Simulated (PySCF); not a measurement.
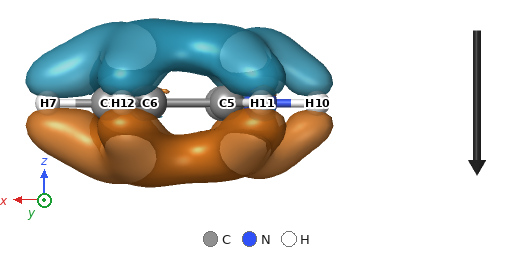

C₅H₆N, charge +1, SMILES `c1cc[nH+]cc1`. Change of the electron density in a uniform field of 0.10 V/Å along −z (arrow), surfaces at ±0.0005 e/Å³ (light blue: gain, orange: loss).

Computed with PySCF, PBE0/def2-SVPD, geometry: GFN2-xTB. No frequency check shows the geometry to be a minimum.

Cartesian coordinates (Å):

```
C1       1.4154   -0.0065    0.0000
C2       0.7079   -1.2046    0.0000
C3      -0.6722   -1.1690    0.0000
N4      -1.3093    0.0060    0.0000
C5      -0.6610    1.1754    0.0000
C6       0.7194    1.1978    0.0000
H7       2.4949   -0.0115    0.0000
H8       1.2212   -2.1531    0.0000
H9      -1.2710   -2.0681    0.0000
H10     -2.3281    0.0106    0.0000
H11     -1.2511    2.0802    0.0000
H12      1.2418    2.1413    0.0000
```

> How large is the response?

The induced dipole is 0.17 D (along the field); α along this axis, from the fields in both directions, is 33 bohr³ (4.9 Å³).

> Which atoms gain and lose the most charge?

Hardly any: no atom's Hirshfeld charge changes by as much as 0.002 e. The density shifts from one side of each atom to the other; 0.019 electrons are displaced in all.

Time and hardware: the PySCF run behind this (12 atoms in its input) took 46 s of wall time on one thread of Arm Neoverse V1. The host was shared with other jobs.
